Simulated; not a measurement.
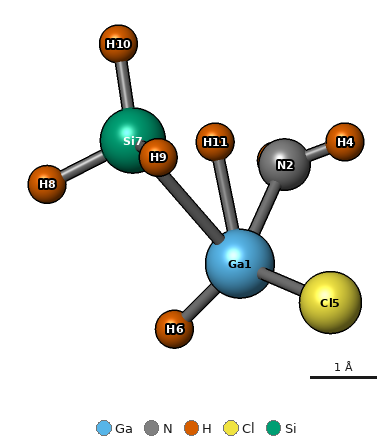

Figure 1. The structure as given in the input (ball-and-stick view, seen at a tilt; atoms are numbered from 1 in the order of the input). Sticks mark near contacts. Bond lengths as drawn: Cl–Ga 2.16 Å, Ga–H 1.55 to 1.90 Å, Ga–N 1.94 Å, Ga–Si 2.79 Å, H–N 1.02 Å and H–Si 1.50 Å.

## Molecular dynamics of GaSiNH7Cl (part 1 of 4)

GaSiNH7Cl, computed with RKS PBE0/def2-SVP.

It belongs to a series of runs on one base structure; here: dynamics from the highest image of the converged band. Figures and captions count atoms from 1; the log counts them from 0 in places.

**Input file**
```yaml
crystal:
  periodic: [false, false, false]
  atoms:
    - { symbol: Ga, position_ang: [-0.032106, -0.20035, 0.196014] }
    - { symbol: "N", position_ang: [-0.031699, 0.244113, 2.08032] }
    - { symbol: H, position_ang: [-0.88664, 0.546998, 2.545737] }
    - { symbol: H, position_ang: [0.762331, 0.777696, 2.432515] }
    - { symbol: Cl, position_ang: [1.772155, 0.506584, -0.764112] }
    - { symbol: H, position_ang: [-1.360189, -0.400962, -0.586915] }
    - { symbol: Si, position_ang: [0.637031, -2.769324, 1.06244] }
    - { symbol: H, position_ang: [-0.466904, -3.503758, 0.364158] }
    - { symbol: H, position_ang: [1.903618, -2.957676, 0.28946] }
    - { symbol: H, position_ang: [0.819728, -3.420027, 2.40257] }
    - { symbol: H, position_ang: [0.268875, -1.168592, 1.801814] }
basis:
  gaussian: { orbitals: def2-SVP }
hamiltonian:
  xc: pbe0
md:
  timestep: 0.5
  n_steps: 200
  ensemble: nve
  temperature: 300.0
  initial_velocities: maxwell_boltzmann
  seed: 6547
```

Hardware: 4 threads of Arm Neoverse V1, 24 GiB of memory available, shared host.

Launch command:
```bash
dft run input.yaml --threads 4 --pin off --max-ram 5120MiB --backend cpu --events-out ev --progress --plain --runs-dir out
```

**Log**
```
Engine: dft, aarch64-unknown-linux-gnu
Functional definition: PBE0
  parameter a = 0.25
  parameter kappa = 0.804
  parameter beta = 0.06672455060314922
  exchange = (1 - a)*pbe_x(kappa = kappa, mu = beta*pi^2/3) + a*exact_x
  correlation = pbe_c(beta = beta)
1224 factors; integrals over basis functions are off by at most 4.4e-4 eV
mean field evaluation 1: about -74346.7299 eV, gradient 5.3e1 eV
mean field evaluation 2: about -74334.7923 eV, gradient 8.6e1 eV
mean field evaluation 4: about -74352.0775 eV, gradient 4.4e0 eV
mean field evaluation 8: about -74352.1259 eV, gradient 3.4e-2 eV
mean field -74352.12587884 eV, -2732.3902283665 hartree, gradient 2.9e-5 eV, S^2 0.000000; 0 other end points of the search recorded, 0 dependent functions left out
the calculation of the forces begins
reference -74352.12591041 eV, -2732.3902295263 hartree; 38, 38 occupied and 79, 79 virtual orbitals, 1224 factors
md step     0: t =     0.00 fs  T =   300.0 K  F+E_penalty+E_count = -74352.12587884 eV  E_kin = 0.349002 eV  conserved = -74351.77687685 eV  (26 SCF iters)
these checks for a lower state are left out or cut short: starts, cluster_reference, orbital_swaps, neighbouring_geometries, increment
1224 factors; integrals over basis functions are off by at most 4.5e-4 eV
mean field evaluation 16: about -74352.1050 eV, gradient 1.1e0 eV
mean field -74352.11963453 eV, -2732.3899988922 hartree, gradient 7.2e-5 eV, S^2 0.000000; 0 other end points of the search recorded, 0 dependent functions left out
the calculation of the forces begins
reference -74352.11966607 eV, -2732.3900000514 hartree; 38, 38 occupied and 79, 79 virtual orbitals, 1224 factors
md step     1: t =     0.50 fs  T =   294.7 K  F+E_penalty+E_count = -74352.11963453 eV  E_kin = 0.342877 eV  conserved = -74351.77675748 eV  (28 SCF iters)
[... from here on the SCF iterations and repeated set-up lines of each step are left out, up to the last step ...]
md step     2: t =     1.00 fs  T =   279.8 K  F+E_penalty+E_count = -74352.10199136 eV  E_kin = 0.325460 eV  conserved = -74351.77653166 eV  (28 SCF iters)
md step     3: t =     1.50 fs  T =   258.0 K  F+E_penalty+E_count = -74352.07634235 eV  E_kin = 0.300100 eV  conserved = -74351.77624243 eV  (28 SCF iters)
md step     4: t =     2.00 fs  T =   233.1 K  F+E_penalty+E_count = -74352.04713082 eV  E_kin = 0.271196 eV  conserved = -74351.77593489 eV  (28 SCF iters)
md step     5: t =     2.50 fs  T =   209.3 K  F+E_penalty+E_count = -74352.01914711 eV  E_kin = 0.243500 eV  conserved = -74351.77564695 eV  (28 SCF iters)
md step     6: t =     3.00 fs  T =   190.4 K  F+E_penalty+E_count = -74351.99691151 eV  E_kin = 0.221504 eV  conserved = -74351.77540723 eV  (28 SCF iters)
md step     7: t =     3.50 fs  T =   179.6 K  F+E_penalty+E_count = -74351.98421748 eV  E_kin = 0.208987 eV  conserved = -74351.77523028 eV  (28 SCF iters)
md step     8: t =     4.00 fs  T =   179.5 K  F+E_penalty+E_count = -74351.98388976 eV  E_kin = 0.208772 eV  conserved = -74351.77511822 eV  (28 SCF iters)
md step     9: t =     4.50 fs  T =   191.4 K  F+E_penalty+E_count = -74351.99774736 eV  E_kin = 0.222684 eV  conserved = -74351.77506346 eV  (28 SCF iters)
md step    10: t =     5.00 fs  T =   216.3 K  F+E_penalty+E_count = -74352.02671940 eV  E_kin = 0.251662 eV  conserved = -74351.77505723 eV  (27 SCF iters)
md step    11: t =     5.50 fs  T =   254.4 K  F+E_penalty+E_count = -74352.07100153 eV  E_kin = 0.295904 eV  conserved = -74351.77509737 eV  (27 SCF iters)
md step    12: t =     6.00 fs  T =   305.1 K  F+E_penalty+E_count = -74352.13011755 eV  E_kin = 0.354917 eV  conserved = -74351.77520074 eV  (27 SCF iters)
md step    13: t =     6.50 fs  T =   367.3 K  F+E_penalty+E_count = -74352.20272300 eV  E_kin = 0.427308 eV  conserved = -74351.77541463 eV  (27 SCF iters)
md step    14: t =     7.00 fs  T =   438.5 K  F+E_penalty+E_count = -74352.28599652 eV  E_kin = 0.510172 eV  conserved = -74351.77582431 eV  (27 SCF iters)
md step    15: t =     7.50 fs  T =   514.0 K  F+E_penalty+E_count = -74352.37452464 eV  E_kin = 0.597980 eV  conserved = -74351.77654427 eV  (27 SCF iters)
md step    16: t =     8.00 fs  T =   585.6 K  F+E_penalty+E_count = -74352.45885692 eV  E_kin = 0.681199 eV  conserved = -74351.77765824 eV  (27 SCF iters)
md step    17: t =     8.50 fs  T =   641.0 K  F+E_penalty+E_count = -74352.52472404 eV  E_kin = 0.745682 eV  conserved = -74351.77904180 eV  (27 SCF iters)
md step    18: t =     9.00 fs  T =   666.5 K  F+E_penalty+E_count = -74352.55547843 eV  E_kin = 0.775392 eV  conserved = -74351.78008689 eV  (27 SCF iters)
md step    19: t =     9.50 fs  T =   654.7 K  F+E_penalty+E_count = -74352.54127495 eV  E_kin = 0.761593 eV  conserved = -74351.77968218 eV  (25 SCF iters)
md step    20: t =    10.00 fs  T =   616.3 K  F+E_penalty+E_count = -74352.49414376 eV  E_kin = 0.716984 eV  conserved = -74351.77715972 eV  (26 SCF iters)
md step    21: t =    10.50 fs  T =   585.2 K  F+E_penalty+E_count = -74352.45476926 eV  E_kin = 0.680793 eV  conserved = -74351.77397667 eV  (26 SCF iters)
md step    22: t =    11.00 fs  T =   598.7 K  F+E_penalty+E_count = -74352.46977924 eV  E_kin = 0.696523 eV  conserved = -74351.77325595 eV  (25 SCF iters)
md step    23: t =    11.50 fs  T =   664.7 K  F+E_penalty+E_count = -74352.54924293 eV  E_kin = 0.773307 eV  conserved = -74351.77593638 eV  (26 SCF iters)
md step    24: t =    12.00 fs  T =   752.5 K  F+E_penalty+E_count = -74352.65473455 eV  E_kin = 0.875369 eV  conserved = -74351.77936526 eV  (25 SCF iters)
md step    25: t =    12.50 fs  T =   820.3 K  F+E_penalty+E_count = -74352.73522266 eV  E_kin = 0.954297 eV  conserved = -74351.78092563 eV  (26 SCF iters)
md step    26: t =    13.00 fs  T =   846.0 K  F+E_penalty+E_count = -74352.76458456 eV  E_kin = 0.984162 eV  conserved = -74351.78042295 eV  (26 SCF iters)
md step    27: t =    13.50 fs  T =   832.1 K  F+E_penalty+E_count = -74352.74699220 eV  E_kin = 0.968022 eV  conserved = -74351.77897037 eV  (26 SCF iters)
md step    28: t =    14.00 fs  T =   794.9 K  F+E_penalty+E_count = -74352.70228408 eV  E_kin = 0.924784 eV  conserved = -74351.77749960 eV  (26 SCF iters)
md step    29: t =    14.50 fs  T =   752.8 K  F+E_penalty+E_count = -74352.65211846 eV  E_kin = 0.875734 eV  conserved = -74351.77638410 eV  (27 SCF iters)
md step    30: t =    15.00 fs  T =   720.4 K  F+E_penalty+E_count = -74352.61367091 eV  E_kin = 0.838020 eV  conserved = -74351.77565081 eV  (27 SCF iters)
md step    31: t =    15.50 fs  T =   707.8 K  F+E_penalty+E_count = -74352.59858486 eV  E_kin = 0.823358 eV  conserved = -74351.77522664 eV  (27 SCF iters)
md step    32: t =    16.00 fs  T =   720.9 K  F+E_penalty+E_count = -74352.61369908 eV  E_kin = 0.838631 eV  conserved = -74351.77506857 eV  (27 SCF iters)
md step    33: t =    16.50 fs  T =   761.9 K  F+E_penalty+E_count = -74352.66152317 eV  E_kin = 0.886313 eV  conserved = -74351.77520985 eV  (26 SCF iters)
md step    34: t =    17.00 fs  T =   828.6 K  F+E_penalty+E_count = -74352.73970086 eV  E_kin = 0.963938 eV  conserved = -74351.77576289 eV  (25 SCF iters)
md step    35: t =    17.50 fs  T =   913.4 K  F+E_penalty+E_count = -74352.83942384 eV  E_kin = 1.062537 eV  conserved = -74351.77688674 eV  (26 SCF iters)
md step    36: t =    18.00 fs  T =  1001.2 K  F+E_penalty+E_count = -74352.94338551 eV  E_kin = 1.164700 eV  conserved = -74351.77868503 eV  (26 SCF iters)
md step    37: t =    18.50 fs  T =  1069.4 K  F+E_penalty+E_count = -74353.02504517 eV  E_kin = 1.244105 eV  conserved = -74351.78094011 eV  (26 SCF iters)
md step    38: t =    19.00 fs  T =  1092.2 K  F+E_penalty+E_count = -74353.05325792 eV  E_kin = 1.270570 eV  conserved = -74351.78268839 eV  (26 SCF iters)
md step    39: t =    19.50 fs  T =  1053.9 K  F+E_penalty+E_count = -74353.00808341 eV  E_kin = 1.226012 eV  conserved = -74351.78207151 eV  (27 SCF iters)
md step    40: t =    20.00 fs  T =   971.1 K  F+E_penalty+E_count = -74352.90755288 eV  E_kin = 1.129750 eV  conserved = -74351.77780292 eV  (26 SCF iters)
md step    41: t =    20.50 fs  T =   902.0 K  F+E_penalty+E_count = -74352.82161890 eV  E_kin = 1.049282 eV  conserved = -74351.77233641 eV  (26 SCF iters)
md step    42: t =    21.00 fs  T =   911.8 K  F+E_penalty+E_count = -74352.83204489 eV  E_kin = 1.060757 eV  conserved = -74351.77128779 eV  (25 SCF iters)
md step    43: t =    21.50 fs  T =  1012.6 K  F+E_penalty+E_count = -74352.95399901 eV  E_kin = 1.178008 eV  conserved = -74351.77599095 eV  (26 SCF iters)
md step    44: t =    22.00 fs  T =  1149.0 K  F+E_penalty+E_count = -74353.11810539 eV  E_kin = 1.336735 eV  conserved = -74351.78137087 eV  (26 SCF iters)
md step    45: t =    22.50 fs  T =  1252.0 K  F+E_penalty+E_count = -74353.23979906 eV  E_kin = 1.456465 eV  conserved = -74351.78333419 eV  (26 SCF iters)
md step    46: t =    23.00 fs  T =  1288.3 K  F+E_penalty+E_count = -74353.28094215 eV  E_kin = 1.498769 eV  conserved = -74351.78217341 eV  (26 SCF iters)
md step    47: t =    23.50 fs  T =  1265.0 K  F+E_penalty+E_count = -74353.25144148 eV  E_kin = 1.471602 eV  conserved = -74351.77983902 eV  (26 SCF iters)
md step    48: t =    24.00 fs  T =  1207.7 K  F+E_penalty+E_count = -74353.18267388 eV  E_kin = 1.405013 eV  conserved = -74351.77766122 eV  (26 SCF iters)
md step    49: t =    24.50 fs  T =  1143.7 K  F+E_penalty+E_count = -74353.10664131 eV  E_kin = 1.330546 eV  conserved = -74351.77609488 eV  (26 SCF iters)
md step    50: t =    25.00 fs  T =  1093.7 K  F+E_penalty+E_count = -74353.04752574 eV  E_kin = 1.272382 eV  conserved = -74351.77514354 eV  (26 SCF iters)
md step    51: t =    25.50 fs  T =  1070.9 K  F+E_penalty+E_count = -74353.02050639 eV  E_kin = 1.245808 eV  conserved = -74351.77469841 eV  (26 SCF iters)
md step    52: t =    26.00 fs  T =  1081.5 K  F+E_penalty+E_count = -74353.03281639 eV  E_kin = 1.258121 eV  conserved = -74351.77469534 eV  (25 SCF iters)
md step    53: t =    26.50 fs  T =  1125.5 K  F+E_penalty+E_count = -74353.08447418 eV  E_kin = 1.309301 eV  conserved = -74351.77517355 eV  (26 SCF iters)
md step    54: t =    27.00 fs  T =  1196.1 K  F+E_penalty+E_count = -74353.16777066 eV  E_kin = 1.391515 eV  conserved = -74351.77625612 eV  (26 SCF iters)
md step    55: t =    27.50 fs  T =  1278.8 K  F+E_penalty+E_count = -74353.26573631 eV  E_kin = 1.487669 eV  conserved = -74351.77806700 eV  (26 SCF iters)
md step    56: t =    28.00 fs  T =  1350.1 K  F+E_penalty+E_count = -74353.35111109 eV  E_kin = 1.570634 eV  conserved = -74351.78047678 eV  (24 SCF iters)
md step    57: t =    28.50 fs  T =  1381.5 K  F+E_penalty+E_count = -74353.38976667 eV  E_kin = 1.607123 eV  conserved = -74351.78264364 eV  (27 SCF iters)
md step    58: t =    29.00 fs  T =  1351.5 K  F+E_penalty+E_count = -74353.35498663 eV  E_kin = 1.572280 eV  conserved = -74351.78270696 eV  (28 SCF iters)
md step    59: t =    29.50 fs  T =  1268.7 K  F+E_penalty+E_count = -74353.25486026 eV  E_kin = 1.475888 eV  conserved = -74351.77897252 eV  (28 SCF iters)
md step    60: t =    30.00 fs  T =  1185.5 K  F+E_penalty+E_count = -74353.15240557 eV  E_kin = 1.379131 eV  conserved = -74351.77327461 eV  (26 SCF iters)
md step    61: t =    30.50 fs  T =  1170.6 K  F+E_penalty+E_count = -74353.13326570 eV  E_kin = 1.361802 eV  conserved = -74351.77146359 eV  (29 SCF iters)
md step    62: t =    31.00 fs  T =  1244.2 K  F+E_penalty+E_count = -74353.22333501 eV  E_kin = 1.447445 eV  conserved = -74351.77588964 eV  (28 SCF iters)
md step    63: t =    31.50 fs  T =  1354.7 K  F+E_penalty+E_count = -74353.35753259 eV  E_kin = 1.575966 eV  conserved = -74351.78156670 eV  (28 SCF iters)
md step    64: t =    32.00 fs  T =  1430.2 K  F+E_penalty+E_count = -74353.44756134 eV  E_kin = 1.663844 eV  conserved = -74351.78371761 eV  (27 SCF iters)
md step    65: t =    32.50 fs  T =  1435.6 K  F+E_penalty+E_count = -74353.45246132 eV  E_kin = 1.670050 eV  conserved = -74351.78241120 eV  (28 SCF iters)
md step    66: t =    33.00 fs  T =  1378.9 K  F+E_penalty+E_count = -74353.38391566 eV  E_kin = 1.604092 eV  conserved = -74351.77982316 eV  (28 SCF iters)
md step    67: t =    33.50 fs  T =  1288.9 K  F+E_penalty+E_count = -74353.27686964 eV  E_kin = 1.499381 eV  conserved = -74351.77748823 eV  (29 SCF iters)
md step    68: t =    34.00 fs  T =  1194.6 K  F+E_penalty+E_count = -74353.16563034 eV  E_kin = 1.389730 eV  conserved = -74351.77590047 eV  (29 SCF iters)
md step    69: t =    34.50 fs  T =  1117.2 K  F+E_penalty+E_count = -74353.07467247 eV  E_kin = 1.299672 eV  conserved = -74351.77500074 eV  (29 SCF iters)
md step    70: t =    35.00 fs  T =  1069.1 K  F+E_penalty+E_count = -74353.01828889 eV  E_kin = 1.243675 eV  conserved = -74351.77461396 eV  (28 SCF iters)
md step    71: t =    35.50 fs  T =  1055.6 K  F+E_penalty+E_count = -74353.00265614 eV  E_kin = 1.228003 eV  conserved = -74351.77465268 eV  (26 SCF iters)
md step    72: t =    36.00 fs  T =  1076.0 K  F+E_penalty+E_count = -74353.02696258 eV  E_kin = 1.251788 eV  conserved = -74351.77517444 eV  (26 SCF iters)
md step    73: t =    36.50 fs  T =  1122.9 K  F+E_penalty+E_count = -74353.08268977 eV  E_kin = 1.306364 eV  conserved = -74351.77632574 eV  (26 SCF iters)
md step    74: t =    37.00 fs  T =  1180.8 K  F+E_penalty+E_count = -74353.15183091 eV  E_kin = 1.373629 eV  conserved = -74351.77820208 eV  (29 SCF iters)
md step    75: t =    37.50 fs  T =  1225.6 K  F+E_penalty+E_count = -74353.20634755 eV  E_kin = 1.425792 eV  conserved = -74351.78055572 eV  (28 SCF iters)
md step    76: t =    38.00 fs  T =  1230.1 K  F+E_penalty+E_count = -74353.21334490 eV  E_kin = 1.430976 eV  conserved = -74351.78236878 eV  (28 SCF iters)
md step    77: t =    38.50 fs  T =  1177.5 K  F+E_penalty+E_count = -74353.15160690 eV  E_kin = 1.369807 eV  conserved = -74351.78179969 eV  (29 SCF iters)
md step    78: t =    39.00 fs  T =  1083.2 K  F+E_penalty+E_count = -74353.03785001 eV  E_kin = 1.260074 eV  conserved = -74351.77777629 eV  (28 SCF iters)
md step    79: t =    39.50 fs  T =  1001.1 K  F+E_penalty+E_count = -74352.93758576 eV  E_kin = 1.164662 eV  conserved = -74351.77292378 eV  (26 SCF iters)
md step    80: t =    40.00 fs  T =   989.3 K  F+E_penalty+E_count = -74352.92324610 eV  E_kin = 1.150856 eV  conserved = -74351.77239020 eV  (28 SCF iters)
md step    81: t =    40.50 fs  T =  1053.7 K  F+E_penalty+E_count = -74353.00265814 eV  E_kin = 1.225854 eV  conserved = -74351.77680431 eV  (28 SCF iters)
md step    82: t =    41.00 fs  T =  1142.7 K  F+E_penalty+E_count = -74353.11065507 eV  E_kin = 1.329393 eV  conserved = -74351.78126178 eV  (28 SCF iters)
md step    83: t =    41.50 fs  T =  1198.3 K  F+E_penalty+E_count = -74353.17641163 eV  E_kin = 1.394007 eV  conserved = -74351.78240442 eV  (28 SCF iters)
md step    84: t =    42.00 fs  T =  1198.0 K  F+E_penalty+E_count = -74353.17469398 eV  E_kin = 1.393735 eV  conserved = -74351.78095916 eV  (28 SCF iters)
md step    85: t =    42.50 fs  T =  1153.2 K  F+E_penalty+E_count = -74353.12051603 eV  E_kin = 1.341620 eV  conserved = -74351.77889646 eV  (29 SCF iters)
md step    86: t =    43.00 fs  T =  1086.9 K  F+E_penalty+E_count = -74353.04177410 eV  E_kin = 1.264436 eV  conserved = -74351.77733798 eV  (29 SCF iters)
md step    87: t =    43.50 fs  T =  1018.6 K  F+E_penalty+E_count = -74352.96141247 eV  E_kin = 1.184964 eV  conserved = -74351.77644882 eV  (29 SCF iters)
md step    88: t =    44.00 fs  T =   960.5 K  F+E_penalty+E_count = -74352.89341606 eV  E_kin = 1.117430 eV  conserved = -74351.77598574 eV  (29 SCF iters)
md step    89: t =    44.50 fs  T =   919.5 K  F+E_penalty+E_count = -74352.84545367 eV  E_kin = 1.069727 eV  conserved = -74351.77572618 eV  (29 SCF iters)
md step    90: t =    45.00 fs  T =   899.3 K  F+E_penalty+E_count = -74352.82181392 eV  E_kin = 1.046190 eV  conserved = -74351.77562439 eV  (28 SCF iters)
md step    91: t =    45.50 fs  T =   901.1 K  F+E_penalty+E_count = -74352.82403691 eV  E_kin = 1.048243 eV  conserved = -74351.77579406 eV  (29 SCF iters)
md step    92: t =    46.00 fs  T =   922.2 K  F+E_penalty+E_count = -74352.84926848 eV  E_kin = 1.072830 eV  conserved = -74351.77643810 eV  (29 SCF iters)
md step    93: t =    46.50 fs  T =   954.0 K  F+E_penalty+E_count = -74352.88751886 eV  E_kin = 1.109808 eV  conserved = -74351.77771103 eV  (29 SCF iters)
md step    94: t =    47.00 fs  T =   980.4 K  F+E_penalty+E_count = -74352.92001503 eV  E_kin = 1.140537 eV  conserved = -74351.77947853 eV  (29 SCF iters)
md step    95: t =    47.50 fs  T =   981.2 K  F+E_penalty+E_count = -74352.92238136 eV  E_kin = 1.141417 eV  conserved = -74351.78096448 eV  (29 SCF iters)
md step    96: t =    48.00 fs  T =   942.7 K  F+E_penalty+E_count = -74352.87733316 eV  E_kin = 1.096647 eV  conserved = -74351.78068600 eV  (29 SCF iters)
md step    97: t =    48.50 fs  T =   875.4 K  F+E_penalty+E_count = -74352.79605391 eV  E_kin = 1.018431 eV  conserved = -74351.77762273 eV  (29 SCF iters)
md step    98: t =    49.00 fs  T =   821.7 K  F+E_penalty+E_count = -74352.72951285 eV  E_kin = 0.955962 eV  conserved = -74351.77355056 eV  (26 SCF iters)
md step    99: t =    49.50 fs  T =   830.9 K  F+E_penalty+E_count = -74352.73921680 eV  E_kin = 0.966581 eV  conserved = -74351.77263575 eV  (29 SCF iters)
md step   100: t =    50.00 fs  T =   913.3 K  F+E_penalty+E_count = -74352.83861359 eV  E_kin = 1.062523 eV  conserved = -74351.77609038 eV  (28 SCF iters)
md step   101: t =    50.50 fs  T =  1028.5 K  F+E_penalty+E_count = -74352.97678668 eV  E_kin = 1.196520 eV  conserved = -74351.78026638 eV  (28 SCF iters)
md step   102: t =    51.00 fs  T =  1123.1 K  F+E_penalty+E_count = -74353.08844875 eV  E_kin = 1.306543 eV  conserved = -74351.78190587 eV  (29 SCF iters)
md step   103: t =    51.50 fs  T =  1170.0 K  F+E_penalty+E_count = -74353.14227360 eV  E_kin = 1.361107 eV  conserved = -74351.78116610 eV  (28 SCF iters)
md step   104: t =    52.00 fs  T =  1171.9 K  F+E_penalty+E_count = -74353.14296748 eV  E_kin = 1.363295 eV  conserved = -74351.77967282 eV  (28 SCF iters)
md step   105: t =    52.50 fs  T =  1144.1 K  F+E_penalty+E_count = -74353.10943540 eV  E_kin = 1.330985 eV  conserved = -74351.77845083 eV  (29 SCF iters)
```

Run time: the PBE0/def2-SVP dynamics run behind this (11 atoms in its input) took 7.2 min (wall time) on 4 threads of Arm Neoverse V1. The machine was shared, so the time is rough. The program was a development build.
